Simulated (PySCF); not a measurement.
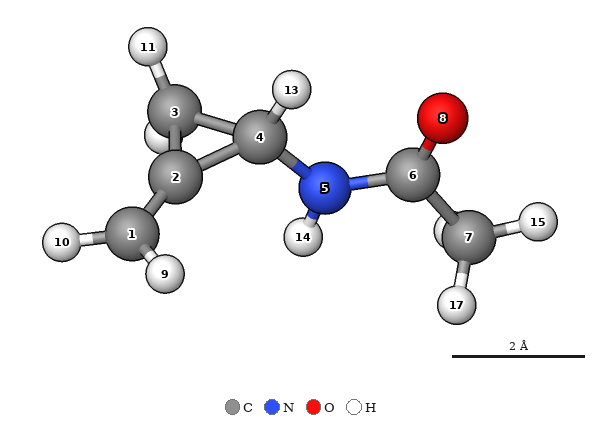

**Figure 1.** The structure (ball-and-stick view, seen at a tilt; atoms are numbered from 1 in the order of the input).

# NMR shielding calculation of C$_{6}$H$_{9}$NO

C$_{6}$H$_{9}$NO, computed with GIAO PBE0/pcSseg-1 NMR shielding, non-relativistic, gas phase (PySCF 2.14.0).

The geometry comes from this level: GFN2-xTB. Figures and captions count atoms from 1; the log counts them from 0 in places.

The input
```
{"job": {"kind": "nmr", "xc": "PBE0", "basis": "pcSseg-1"}, "charge": 0, "multiplicity": 1}
C     -2.807025     0.692028     0.795750
C     -1.898828     0.204787    -0.009422
C     -1.516027    -0.814030    -0.996651
C     -0.519169     0.222635    -0.504732
N      0.561230    -0.169233     0.345541
C      1.798383     0.377805     0.255112
C      2.773824    -0.179844     1.272031
O      2.084562     1.225177    -0.561853
H     -2.596779     1.528780     1.442317
H     -3.805375     0.285783     0.836924
H     -1.878625    -0.733656    -2.010982
H     -1.407623    -1.835493    -0.656902
H     -0.194485     1.002041    -1.184167
H      0.362692    -0.853029     1.058936
H      3.745790     0.280693     1.123493
H      2.864632    -1.257558     1.153941
H      2.425826     0.035144     2.280218
```

The first line tells a small driver script what to run in PySCF; the rest is the geometry in Å.

Hardware: 1 CPU thread, shared host.

Launch command:
```bash
OMP_NUM_THREADS=1 python <driver script> task.json out
```

What the program printed
```
coarse grid: 14248 points
cycle   1  E = -363.3018429906  dE =  1.427e+00  |g| = 8.603e-01  |ddm| = 3.787e+00
cycle   2  E = -362.8220964926  dE =  4.797e-01  |g| = 1.774e+00  |ddm| = 2.567e+00
cycle   3  E = -363.4459707383  dE = -6.239e-01  |g| = 2.105e-01  |ddm| = 1.993e+00
cycle   4  E = -363.4552731733  dE = -9.302e-03  |g| = 6.987e-02  |ddm| = 2.091e-01
cycle   5  E = -363.4562207534  dE = -9.476e-04  |g| = 2.107e-02  |ddm| = 5.620e-02
cycle   6  E = -363.4563100104  dE = -8.926e-05  |g| = 5.544e-03  |ddm| = 1.716e-02
cycle   7  E = -363.4563159745  dE = -5.964e-06  |g| = 1.931e-03  |ddm| = 5.856e-03
final grid: 137800 points
cycle   8  E = -363.5128067731  dE = -2.254e-05  |g| = 1.331e-02  |ddm| = 3.789e-02
cycle   9  E = -363.5127226141  dE =  8.416e-05  |g| = 2.502e-02  |ddm| = 2.793e-02
cycle  10  E = -363.5128413505  dE = -1.187e-04  |g| = 2.570e-03  |ddm| = 1.978e-02
cycle  11  E = -363.5128428036  dE = -1.453e-06  |g| = 2.476e-04  |ddm| = 2.112e-03
cycle  12  E = -363.5128428106  dE = -6.960e-09  |g| = 1.849e-04  |ddm| = 4.028e-04
cycle  13  E = -363.5128428189  dE = -8.322e-09  |g| = 4.239e-05  |ddm| = 2.129e-04
cycle  14  E = -363.5128428193  dE = -4.089e-10  |g| = 1.149e-05  |ddm| = 4.597e-05
```

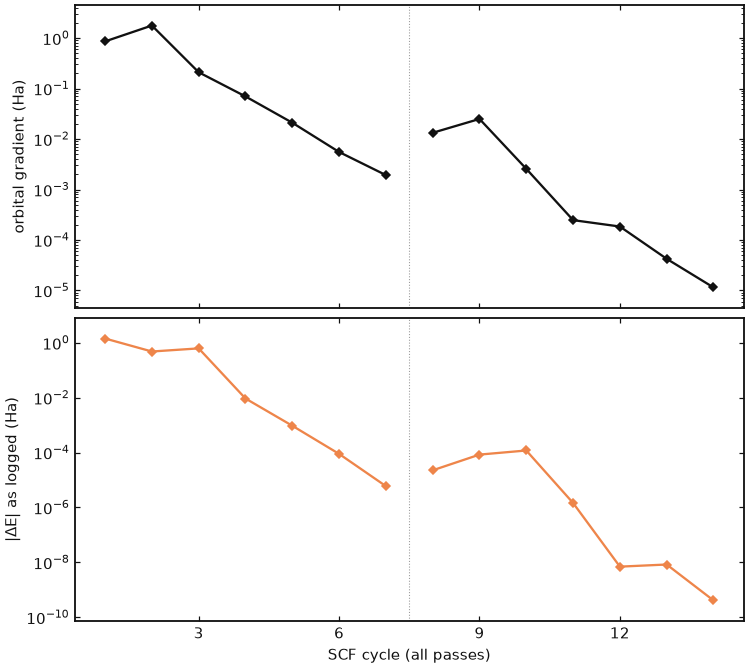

**Figure 2.** Convergence of the self-consistent field: orbital gradient and size of the energy change against the SCF cycle. The dotted line marks the change from a coarse to the final integration grid. The first 7 cycles use a coarse grid, the final grid takes over at cycle 8, and the field converges after 14 cycles in all.

```
converged SCF energy = -363.5128428193

GIAO shielding tensors (ppm)
atom      isotropic    diamagn.    paramagn.     s11        s22        s33       span
  0 C       73.464     255.973    -182.509    -29.704     79.471    170.625    200.329
  1 C       43.978     267.080    -223.102    -52.163    -11.411    195.507    247.670
  2 C      174.005     253.915     -79.909    147.797    161.803    212.416     64.619
  3 C      158.265     239.650     -81.385    116.544    152.405    205.845     89.302
  4 N      126.091     330.146    -204.056     38.683    130.272    209.316    170.633
  5 C       18.293     245.436    -227.143    -72.343     30.504     96.719    169.062
  6 C      162.538     250.395     -87.858    135.536    156.728    195.349     59.813
  7 O      -85.206     403.137    -488.343   -401.157   -184.056    329.595    730.752
  8 H       25.644      32.413      -6.769     23.138     23.939     29.855      6.717
  9 H       25.770      28.126      -2.356     23.361     24.165     29.784      6.423
 10 H       30.203      31.133      -0.930     24.990     26.496     39.121     14.131
 11 H       30.919      32.031      -1.111     26.240     28.477     38.041     11.802
 12 H       27.283      31.323      -4.041     21.360     27.268     33.220     11.860
 13 H       27.908      37.487      -9.579     22.093     28.935     32.695     10.602
 14 H       29.893      26.836       3.056     26.006     28.021     35.650      9.644
 15 H       29.822      29.147       0.674     25.909     29.354     34.203      8.294
 16 H       29.780      29.270       0.509     25.903     29.299     34.138      8.235
```

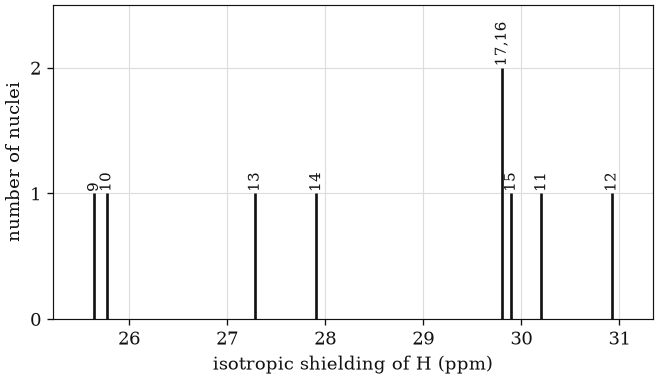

**Figure 3.** Isotropic shieldings of the hydrogen nuclei in this fixed geometry, labelled by atom number; shielding grows to the right, so chemical shift grows to the left. The least shielded is H9 (25.6 ppm), the most shielded H12 (30.9 ppm).

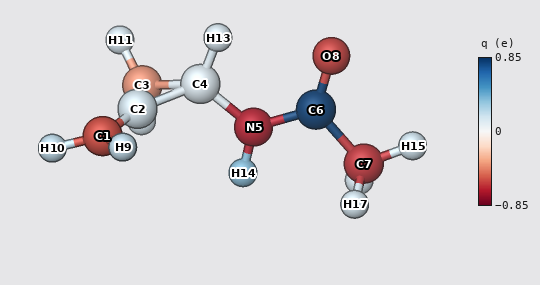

**Figure 4.** ESP-fitted charges, as the colour of each atom (ball-and-stick view, seen at a tilt; atoms are numbered from 1 in the order of the input). By element: C −0.62 to +0.81, N −0.66, O −0.58 and H +0.13 to +0.37 e.

Results in brief

```tsv
quantity	value
outcome	converged
total energy	−363.512843 hartree
HOMO	−6.97 eV
LUMO	−0.18 eV
dipole moment	3.77 D
isotropic shielding, C	18.3 to 174.0 ppm
isotropic shielding, N	126.1 ppm
isotropic shielding, O	−85.2 ppm
isotropic shielding, H	25.6 to 30.9 ppm
wall time	25 s
peak memory	0.81 GiB
```

Hardware: one thread of Arm Neoverse V1. The machine was shared with other jobs.
